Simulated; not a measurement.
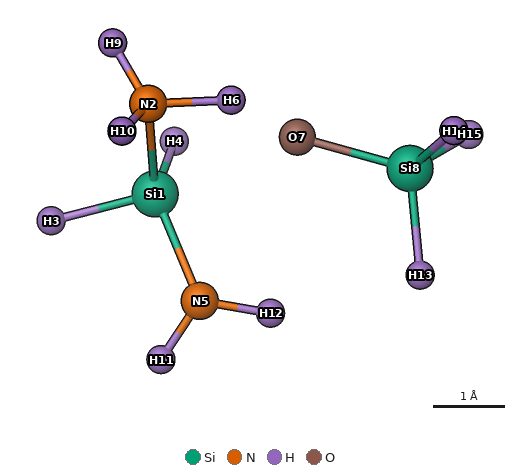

Figure 1. The structure as given in the input (ball-and-stick view, seen at a tilt; atoms are numbered from 1 in the order of the input).

# Si2N2H10O: molecular dynamics (part 1 of 3)

The run: molecular dynamics of Si2N2H10O. Method and program: RKS PBE-D4/cc-pVDZ.

It belongs to a series of runs on one base structure; here: dynamics from the highest image of the converged band. Figures and captions count atoms from 1; the log counts them from 0 in places.

The input:
```yaml
crystal:
  periodic: [false, false, false]
  atoms:
    - { symbol: Si, position_ang: [-0.743566, -0.157737, -1.222625] }
    - { symbol: "N", position_ang: [0.203167, -1.757652, -0.801827] }
    - { symbol: H, position_ang: [-0.92585, -0.366925, -2.728852] }
    - { symbol: H, position_ang: [-2.129811, -0.292472, -0.656564] }
    - { symbol: "N", position_ang: [0.305966, 1.227543, -1.270153] }
    - { symbol: H, position_ang: [0.267989, -1.320523, 0.297423] }
    - { symbol: O, position_ang: [-0.181653, -0.25391, 0.949976] }
    - { symbol: Si, position_ang: [0.302315, 0.702848, 2.230729] }
    - { symbol: H, position_ang: [-0.332504, -2.629548, -0.907486] }
    - { symbol: H, position_ang: [1.093501, -1.845482, -1.309123] }
    - { symbol: H, position_ang: [0.269476, 1.806701, -2.113198] }
    - { symbol: H, position_ang: [0.450855, 1.781714, -0.421275] }
    - { symbol: H, position_ang: [0.806639, 2.057374, 1.741588] }
    - { symbol: H, position_ang: [1.440487, 0.067028, 3.008272] }
    - { symbol: H, position_ang: [-0.82711, 0.981037, 3.203018] }
basis:
  gaussian: { orbitals: cc-pVDZ }
hamiltonian:
  xc: pbe
  dispersion: d4
md:
  timestep: 0.5
  n_steps: 200
  ensemble: nve
  temperature: 100.0
  initial_velocities: maxwell_boltzmann
  seed: 5971
```

Launched with:
```bash
dft run input.yaml --threads 4 --pin off --max-ram 5120MiB --backend cpu --events-out ev --progress --plain --runs-dir out
```

The program's output:
```
Engine: dft, aarch64-unknown-linux-gnu
Functional definition: PBE
  parameter kappa = 0.804
  parameter beta = 0.06672455060314922
  exchange = pbe_x(kappa = kappa, mu = beta*pi^2/3)
  correlation = pbe_c(beta = beta)
1587 factors; their error is unknown
mean field evaluation 1: about -20916.4539 eV, gradient 9.0e1 eV
mean field evaluation 2: about -20837.7058 eV, gradient 2.0e2 eV
mean field evaluation 4: about -20931.2132 eV, gradient 2.3e1 eV
mean field evaluation 8: about -20932.2504 eV, gradient 1.5e-1 eV
mean field evaluation 16: about -20932.2052 eV, gradient 3.3e-4 eV
mean field -20932.20517317 eV, -769.2443517558 hartree, gradient 6.1e-5 eV, S^2 0.000000; 0 other end points of the search recorded, 0 dependent functions left out
the calculation of the forces begins
reference -20932.20522076 eV, -769.2443535046 hartree; 30, 30 occupied and 98, 98 virtual orbitals, 1587 factors
md step     0: t =     0.00 fs  T =   100.0 K  F+E_penalty+E_count = -20932.53957575 eV  E_kin = 0.168038 eV  conserved = -20932.37153775 eV  (28 SCF iters)
these checks for a lower state are left out or cut short: starts, cluster_reference, orbital_swaps, neighbouring_geometries, increment
1587 factors; their error is unknown
mean field -20932.20119320 eV, -769.2442054946 hartree, gradient 1.0e-5 eV, S^2 0.000000; 0 other end points of the search recorded, 0 dependent functions left out
the calculation of the forces begins
reference -20932.20124082 eV, -769.2442072445 hartree; 30, 30 occupied and 98, 98 virtual orbitals, 1587 factors
md step     1: t =     0.50 fs  T =    97.7 K  F+E_penalty+E_count = -20932.53560786 eV  E_kin = 0.164150 eV  conserved = -20932.37145768 eV  (32 SCF iters)
[... from here on the SCF iterations and repeated set-up lines of each step are left out, up to the last step ...]
md step     2: t =     1.00 fs  T =    91.3 K  F+E_penalty+E_count = -20932.52475018 eV  E_kin = 0.153500 eV  conserved = -20932.37125018 eV  (32 SCF iters)
md step     3: t =     1.50 fs  T =    82.9 K  F+E_penalty+E_count = -20932.51023265 eV  E_kin = 0.139234 eV  conserved = -20932.37099834 eV  (32 SCF iters)
md step     4: t =     2.00 fs  T =    74.5 K  F+E_penalty+E_count = -20932.49597565 eV  E_kin = 0.125173 eV  conserved = -20932.37080218 eV  (32 SCF iters)
md step     5: t =     2.50 fs  T =    68.0 K  F+E_penalty+E_count = -20932.48504562 eV  E_kin = 0.114313 eV  conserved = -20932.37073255 eV  (32 SCF iters)
md step     6: t =     3.00 fs  T =    64.1 K  F+E_penalty+E_count = -20932.47855324 eV  E_kin = 0.107753 eV  conserved = -20932.37080051 eV  (32 SCF iters)
md step     7: t =     3.50 fs  T =    62.2 K  F+E_penalty+E_count = -20932.47547442 eV  E_kin = 0.104519 eV  conserved = -20932.37095590 eV  (32 SCF iters)
md step     8: t =     4.00 fs  T =    60.9 K  F+E_penalty+E_count = -20932.47341277 eV  E_kin = 0.102296 eV  conserved = -20932.37111665 eV  (32 SCF iters)
md step     9: t =     4.50 fs  T =    58.7 K  F+E_penalty+E_count = -20932.46987269 eV  E_kin = 0.098666 eV  conserved = -20932.37120651 eV  (32 SCF iters)
md step    10: t =     5.00 fs  T =    54.9 K  F+E_penalty+E_count = -20932.46345281 eV  E_kin = 0.092268 eV  conserved = -20932.37118465 eV  (32 SCF iters)
md step    11: t =     5.50 fs  T =    49.7 K  F+E_penalty+E_count = -20932.45449323 eV  E_kin = 0.083435 eV  conserved = -20932.37105815 eV  (32 SCF iters)
md step    12: t =     6.00 fs  T =    44.1 K  F+E_penalty+E_count = -20932.44496856 eV  E_kin = 0.074090 eV  conserved = -20932.37087854 eV  (32 SCF iters)
md step    13: t =     6.50 fs  T =    39.8 K  F+E_penalty+E_count = -20932.43767905 eV  E_kin = 0.066955 eV  conserved = -20932.37072364 eV  (32 SCF iters)
md step    14: t =     7.00 fs  T =    38.3 K  F+E_penalty+E_count = -20932.43503177 eV  E_kin = 0.064365 eV  conserved = -20932.37066725 eV  (32 SCF iters)
md step    15: t =     7.50 fs  T =    40.0 K  F+E_penalty+E_count = -20932.43789550 eV  E_kin = 0.067150 eV  conserved = -20932.37074513 eV  (32 SCF iters)
md step    16: t =     8.00 fs  T =    44.1 K  F+E_penalty+E_count = -20932.44505232 eV  E_kin = 0.074117 eV  conserved = -20932.37093510 eV  (32 SCF iters)
md step    17: t =     8.50 fs  T =    49.0 K  F+E_penalty+E_count = -20932.45354805 eV  E_kin = 0.082384 eV  conserved = -20932.37116394 eV  (29 SCF iters)
md step    18: t =     9.00 fs  T =    52.7 K  F+E_penalty+E_count = -20932.45983236 eV  E_kin = 0.088494 eV  conserved = -20932.37133855 eV  (32 SCF iters)
md step    19: t =     9.50 fs  T =    53.5 K  F+E_penalty+E_count = -20932.46120507 eV  E_kin = 0.089819 eV  conserved = -20932.37138611 eV  (32 SCF iters)
md step    20: t =    10.00 fs  T =    51.0 K  F+E_penalty+E_count = -20932.45695013 eV  E_kin = 0.085666 eV  conserved = -20932.37128411 eV  (32 SCF iters)
md step    21: t =    10.50 fs  T =    46.2 K  F+E_penalty+E_count = -20932.44867832 eV  E_kin = 0.077607 eV  conserved = -20932.37107166 eV  (32 SCF iters)
md step    22: t =    11.00 fs  T =    41.0 K  F+E_penalty+E_count = -20932.43970926 eV  E_kin = 0.068873 eV  conserved = -20932.37083641 eV  (32 SCF iters)
md step    23: t =    11.50 fs  T =    37.5 K  F+E_penalty+E_count = -20932.43370724 eV  E_kin = 0.063029 eV  conserved = -20932.37067821 eV  (32 SCF iters)
md step    24: t =    12.00 fs  T =    37.2 K  F+E_penalty+E_count = -20932.43313455 eV  E_kin = 0.062471 eV  conserved = -20932.37066376 eV  (32 SCF iters)
md step    25: t =    12.50 fs  T =    40.1 K  F+E_penalty+E_count = -20932.43822232 eV  E_kin = 0.067428 eV  conserved = -20932.37079461 eV  (32 SCF iters)
md step    26: t =    13.00 fs  T =    45.2 K  F+E_penalty+E_count = -20932.44694429 eV  E_kin = 0.075936 eV  conserved = -20932.37100825 eV  (32 SCF iters)
md step    27: t =    13.50 fs  T =    50.4 K  F+E_penalty+E_count = -20932.45597752 eV  E_kin = 0.084767 eV  conserved = -20932.37121096 eV  (33 SCF iters)
md step    28: t =    14.00 fs  T =    54.1 K  F+E_penalty+E_count = -20932.46215615 eV  E_kin = 0.090836 eV  conserved = -20932.37132046 eV  (32 SCF iters)
md step    29: t =    14.50 fs  T =    55.0 K  F+E_penalty+E_count = -20932.46375989 eV  E_kin = 0.092463 eV  conserved = -20932.37129715 eV  (32 SCF iters)
md step    30: t =    15.00 fs  T =    53.6 K  F+E_penalty+E_count = -20932.46114163 eV  E_kin = 0.089986 eV  conserved = -20932.37115541 eV  (32 SCF iters)
md step    31: t =    15.50 fs  T =    50.9 K  F+E_penalty+E_count = -20932.45650697 eV  E_kin = 0.085551 eV  conserved = -20932.37095612 eV  (33 SCF iters)
md step    32: t =    16.00 fs  T =    48.9 K  F+E_penalty+E_count = -20932.45296043 eV  E_kin = 0.082177 eV  conserved = -20932.37078366 eV  (33 SCF iters)
md step    33: t =    16.50 fs  T =    49.1 K  F+E_penalty+E_count = -20932.45318413 eV  E_kin = 0.082472 eV  conserved = -20932.37071250 eV  (25 SCF iters)
md step    34: t =    17.00 fs  T =    52.1 K  F+E_penalty+E_count = -20932.45827829 eV  E_kin = 0.087504 eV  conserved = -20932.37077468 eV  (25 SCF iters)
md step    35: t =    17.50 fs  T =    57.3 K  F+E_penalty+E_count = -20932.46727143 eV  E_kin = 0.096329 eV  conserved = -20932.37094293 eV  (33 SCF iters)
md step    36: t =    18.00 fs  T =    63.3 K  F+E_penalty+E_count = -20932.47754349 eV  E_kin = 0.106400 eV  conserved = -20932.37114322 eV  (29 SCF iters)
md step    37: t =    18.50 fs  T =    68.3 K  F+E_penalty+E_count = -20932.48597921 eV  E_kin = 0.114692 eV  conserved = -20932.37128726 eV  (32 SCF iters)
md step    38: t =    19.00 fs  T =    70.8 K  F+E_penalty+E_count = -20932.49034043 eV  E_kin = 0.119029 eV  conserved = -20932.37131143 eV  (32 SCF iters)
md step    39: t =    19.50 fs  T =    70.8 K  F+E_penalty+E_count = -20932.49025538 eV  E_kin = 0.119052 eV  conserved = -20932.37120385 eV  (32 SCF iters)
md step    40: t =    20.00 fs  T =    69.3 K  F+E_penalty+E_count = -20932.48739648 eV  E_kin = 0.116384 eV  conserved = -20932.37101212 eV  (32 SCF iters)
md step    41: t =    20.50 fs  T =    67.8 K  F+E_penalty+E_count = -20932.48473929 eV  E_kin = 0.113915 eV  conserved = -20932.37082448 eV  (32 SCF iters)
md step    42: t =    21.00 fs  T =    68.1 K  F+E_penalty+E_count = -20932.48518898 eV  E_kin = 0.114457 eV  conserved = -20932.37073195 eV  (32 SCF iters)
md step    43: t =    21.50 fs  T =    71.0 K  F+E_penalty+E_count = -20932.49017405 eV  E_kin = 0.119390 eV  conserved = -20932.37078400 eV  (32 SCF iters)
md step    44: t =    22.00 fs  T =    76.1 K  F+E_penalty+E_count = -20932.49888343 eV  E_kin = 0.127920 eV  conserved = -20932.37096331 eV  (32 SCF iters)
md step    45: t =    22.50 fs  T =    81.7 K  F+E_penalty+E_count = -20932.50853020 eV  E_kin = 0.137335 eV  conserved = -20932.37119503 eV  (32 SCF iters)
md step    46: t =    23.00 fs  T =    85.8 K  F+E_penalty+E_count = -20932.51550254 eV  E_kin = 0.144118 eV  conserved = -20932.37138405 eV  (32 SCF iters)
md step    47: t =    23.50 fs  T =    86.5 K  F+E_penalty+E_count = -20932.51684112 eV  E_kin = 0.145385 eV  conserved = -20932.37145628 eV  (32 SCF iters)
md step    48: t =    24.00 fs  T =    83.3 K  F+E_penalty+E_count = -20932.51140382 eV  E_kin = 0.140019 eV  conserved = -20932.37138480 eV  (32 SCF iters)
md step    49: t =    24.50 fs  T =    76.8 K  F+E_penalty+E_count = -20932.50029695 eV  E_kin = 0.129101 eV  conserved = -20932.37119612 eV  (32 SCF iters)
md step    50: t =    25.00 fs  T =    68.7 K  F+E_penalty+E_count = -20932.48646528 eV  E_kin = 0.115507 eV  conserved = -20932.37095866 eV  (32 SCF iters)
md step    51: t =    25.50 fs  T =    61.2 K  F+E_penalty+E_count = -20932.47361675 eV  E_kin = 0.102858 eV  conserved = -20932.37075888 eV  (32 SCF iters)
md step    52: t =    26.00 fs  T =    56.1 K  F+E_penalty+E_count = -20932.46487445 eV  E_kin = 0.094207 eV  conserved = -20932.37066709 eV  (32 SCF iters)
md step    53: t =    26.50 fs  T =    54.1 K  F+E_penalty+E_count = -20932.46168037 eV  E_kin = 0.090972 eV  conserved = -20932.37070831 eV  (32 SCF iters)
md step    54: t =    27.00 fs  T =    55.1 K  F+E_penalty+E_count = -20932.46340587 eV  E_kin = 0.092554 eV  conserved = -20932.37085177 eV  (31 SCF iters)
md step    55: t =    27.50 fs  T =    57.6 K  F+E_penalty+E_count = -20932.46783219 eV  E_kin = 0.096807 eV  conserved = -20932.37102518 eV  (29 SCF iters)
md step    56: t =    28.00 fs  T =    60.2 K  F+E_penalty+E_count = -20932.47227318 eV  E_kin = 0.101125 eV  conserved = -20932.37114803 eV  (32 SCF iters)
md step    57: t =    28.50 fs  T =    61.7 K  F+E_penalty+E_count = -20932.47483056 eV  E_kin = 0.103665 eV  conserved = -20932.37116598 eV  (32 SCF iters)
md step    58: t =    29.00 fs  T =    62.0 K  F+E_penalty+E_count = -20932.47524201 eV  E_kin = 0.104169 eV  conserved = -20932.37107278 eV  (32 SCF iters)
md step    59: t =    29.50 fs  T =    61.9 K  F+E_penalty+E_count = -20932.47497069 eV  E_kin = 0.104056 eV  conserved = -20932.37091434 eV  (32 SCF iters)
md step    60: t =    30.00 fs  T =    62.9 K  F+E_penalty+E_count = -20932.47648490 eV  E_kin = 0.105715 eV  conserved = -20932.37077036 eV  (32 SCF iters)
md step    61: t =    30.50 fs  T =    66.2 K  F+E_penalty+E_count = -20932.48201645 eV  E_kin = 0.111297 eV  conserved = -20932.37071947 eV  (32 SCF iters)
md step    62: t =    31.00 fs  T =    72.3 K  F+E_penalty+E_count = -20932.49234478 eV  E_kin = 0.121544 eV  conserved = -20932.37080052 eV  (32 SCF iters)
md step    63: t =    31.50 fs  T =    80.5 K  F+E_penalty+E_count = -20932.50619740 eV  E_kin = 0.135206 eV  conserved = -20932.37099156 eV  (32 SCF iters)
md step    64: t =    32.00 fs  T =    88.9 K  F+E_penalty+E_count = -20932.52058826 eV  E_kin = 0.149368 eV  conserved = -20932.37122025 eV  (32 SCF iters)
md step    65: t =    32.50 fs  T =    95.5 K  F+E_penalty+E_count = -20932.53194379 eV  E_kin = 0.160547 eV  conserved = -20932.37139644 eV  (32 SCF iters)
md step    66: t =    33.00 fs  T =    98.8 K  F+E_penalty+E_count = -20932.53749525 eV  E_kin = 0.166041 eV  conserved = -20932.37145410 eV  (32 SCF iters)
md step    67: t =    33.50 fs  T =    98.2 K  F+E_penalty+E_count = -20932.53632056 eV  E_kin = 0.164946 eV  conserved = -20932.37137457 eV  (32 SCF iters)
md step    68: t =    34.00 fs  T =    94.3 K  F+E_penalty+E_count = -20932.52964406 eV  E_kin = 0.158453 eV  conserved = -20932.37119149 eV  (31 SCF iters)
md step    69: t =    34.50 fs  T =    88.9 K  F+E_penalty+E_count = -20932.52031554 eV  E_kin = 0.149339 eV  conserved = -20932.37097626 eV  (31 SCF iters)
md step    70: t =    35.00 fs  T =    83.8 K  F+E_penalty+E_count = -20932.51169493 eV  E_kin = 0.140884 eV  conserved = -20932.37081069 eV  (30 SCF iters)
md step    71: t =    35.50 fs  T =    80.7 K  F+E_penalty+E_count = -20932.50637853 eV  E_kin = 0.135625 eV  conserved = -20932.37075357 eV  (31 SCF iters)
md step    72: t =    36.00 fs  T =    80.0 K  F+E_penalty+E_count = -20932.50527876 eV  E_kin = 0.134462 eV  conserved = -20932.37081700 eV  (31 SCF iters)
md step    73: t =    36.50 fs  T =    81.2 K  F+E_penalty+E_count = -20932.50743293 eV  E_kin = 0.136471 eV  conserved = -20932.37096217 eV  (31 SCF iters)
md step    74: t =    37.00 fs  T =    83.0 K  F+E_penalty+E_count = -20932.51060563 eV  E_kin = 0.139488 eV  conserved = -20932.37111730 eV  (29 SCF iters)
md step    75: t =    37.50 fs  T =    84.0 K  F+E_penalty+E_count = -20932.51240352 eV  E_kin = 0.141194 eV  conserved = -20932.37120930 eV  (31 SCF iters)
md step    76: t =    38.00 fs  T =    83.4 K  F+E_penalty+E_count = -20932.51141577 eV  E_kin = 0.140222 eV  conserved = -20932.37119370 eV  (31 SCF iters)
md step    77: t =    38.50 fs  T =    81.4 K  F+E_penalty+E_count = -20932.50790761 eV  E_kin = 0.136835 eV  conserved = -20932.37107278 eV  (31 SCF iters)
md step    78: t =    39.00 fs  T =    79.1 K  F+E_penalty+E_count = -20932.50377646 eV  E_kin = 0.132879 eV  conserved = -20932.37089736 eV  (31 SCF iters)
md step    79: t =    39.50 fs  T =    78.0 K  F+E_penalty+E_count = -20932.50175362 eV  E_kin = 0.131006 eV  conserved = -20932.37074810 eV  (31 SCF iters)
md step    80: t =    40.00 fs  T =    79.4 K  F+E_penalty+E_count = -20932.50414989 eV  E_kin = 0.133449 eV  conserved = -20932.37070053 eV  (31 SCF iters)
md step    81: t =    40.50 fs  T =    83.9 K  F+E_penalty+E_count = -20932.51169368 eV  E_kin = 0.140907 eV  conserved = -20932.37078658 eV  (31 SCF iters)
md step    82: t =    41.00 fs  T =    90.5 K  F+E_penalty+E_count = -20932.52304480 eV  E_kin = 0.152069 eV  conserved = -20932.37097548 eV  (31 SCF iters)
md step    83: t =    41.50 fs  T =    97.6 K  F+E_penalty+E_count = -20932.53527091 eV  E_kin = 0.164083 eV  conserved = -20932.37118741 eV  (31 SCF iters)
md step    84: t =    42.00 fs  T =   103.4 K  F+E_penalty+E_count = -20932.54507712 eV  E_kin = 0.173744 eV  conserved = -20932.37133270 eV  (31 SCF iters)
md step    85: t =    42.50 fs  T =   106.4 K  F+E_penalty+E_count = -20932.55019362 eV  E_kin = 0.178840 eV  conserved = -20932.37135318 eV  (31 SCF iters)
md step    86: t =    43.00 fs  T =   106.5 K  F+E_penalty+E_count = -20932.55028514 eV  E_kin = 0.179040 eV  conserved = -20932.37124481 eV  (31 SCF iters)
md step    87: t =    43.50 fs  T =   104.7 K  F+E_penalty+E_count = -20932.54701991 eV  E_kin = 0.175963 eV  conserved = -20932.37105680 eV  (31 SCF iters)
md step    88: t =    44.00 fs  T =   102.6 K  F+E_penalty+E_count = -20932.54331212 eV  E_kin = 0.172443 eV  conserved = -20932.37086900 eV  (31 SCF iters)
md step    89: t =    44.50 fs  T =   102.0 K  F+E_penalty+E_count = -20932.54207825 eV  E_kin = 0.171319 eV  conserved = -20932.37075938 eV  (31 SCF iters)
md step    90: t =    45.00 fs  T =   103.7 K  F+E_penalty+E_count = -20932.54502431 eV  E_kin = 0.174253 eV  conserved = -20932.37077138 eV  (31 SCF iters)
md step    91: t =    45.50 fs  T =   107.8 K  F+E_penalty+E_count = -20932.55196941 eV  E_kin = 0.181073 eV  conserved = -20932.37089609 eV  (31 SCF iters)
md step    92: t =    46.00 fs  T =   113.0 K  F+E_penalty+E_count = -20932.56098185 eV  E_kin = 0.189904 eV  conserved = -20932.37107758 eV  (31 SCF iters)
md step    93: t =    46.50 fs  T =   117.8 K  F+E_penalty+E_count = -20932.56924501 eV  E_kin = 0.198006 eV  conserved = -20932.37123871 eV  (29 SCF iters)
md step    94: t =    47.00 fs  T =   120.8 K  F+E_penalty+E_count = -20932.57426127 eV  E_kin = 0.202949 eV  conserved = -20932.37131264 eV  (31 SCF iters)
md step    95: t =    47.50 fs  T =   121.2 K  F+E_penalty+E_count = -20932.57489594 eV  E_kin = 0.203627 eV  conserved = -20932.37126850 eV  (31 SCF iters)
md step    96: t =    48.00 fs  T =   119.5 K  F+E_penalty+E_count = -20932.57186184 eV  E_kin = 0.200740 eV  conserved = -20932.37112158 eV  (31 SCF iters)
md step    97: t =    48.50 fs  T =   117.0 K  F+E_penalty+E_count = -20932.56747533 eV  E_kin = 0.196547 eV  conserved = -20932.37092800 eV  (31 SCF iters)
md step    98: t =    49.00 fs  T =   115.5 K  F+E_penalty+E_count = -20932.56477177 eV  E_kin = 0.194007 eV  conserved = -20932.37076474 eV  (31 SCF iters)
md step    99: t =    49.50 fs  T =   116.4 K  F+E_penalty+E_count = -20932.56630329 eV  E_kin = 0.195605 eV  conserved = -20932.37069871 eV  (31 SCF iters)
md step   100: t =    50.00 fs  T =   120.4 K  F+E_penalty+E_count = -20932.57309561 eV  E_kin = 0.202337 eV  conserved = -20932.37075851 eV  (31 SCF iters)
md step   101: t =    50.50 fs  T =   126.9 K  F+E_penalty+E_count = -20932.58421713 eV  E_kin = 0.213299 eV  conserved = -20932.37091801 eV  (31 SCF iters)
md step   102: t =    51.00 fs  T =   134.5 K  F+E_penalty+E_count = -20932.59718841 eV  E_kin = 0.226081 eV  conserved = -20932.37110693 eV  (31 SCF iters)
md step   103: t =    51.50 fs  T =   141.5 K  F+E_penalty+E_count = -20932.60906785 eV  E_kin = 0.237824 eV  conserved = -20932.37124395 eV  (31 SCF iters)
md step   104: t =    52.00 fs  T =   146.7 K  F+E_penalty+E_count = -20932.61771276 eV  E_kin = 0.246439 eV  conserved = -20932.37127404 eV  (31 SCF iters)
md step   105: t =    52.50 fs  T =   149.6 K  F+E_penalty+E_count = -20932.62263409 eV  E_kin = 0.251441 eV  conserved = -20932.37119266 eV  (31 SCF iters)
md step   106: t =    53.00 fs  T =   151.2 K  F+E_penalty+E_count = -20932.62506942 eV  E_kin = 0.254024 eV  conserved = -20932.37104589 eV  (31 SCF iters)
```

The PBE-D4/cc-pVDZ dynamics run behind this (15 atoms in its input) needed 8.9 min (wall time) on 4 threads of Arm Neoverse N1, with a peak memory of 0.2 GiB. The host was shared, so the time is rough. The program was a development build.
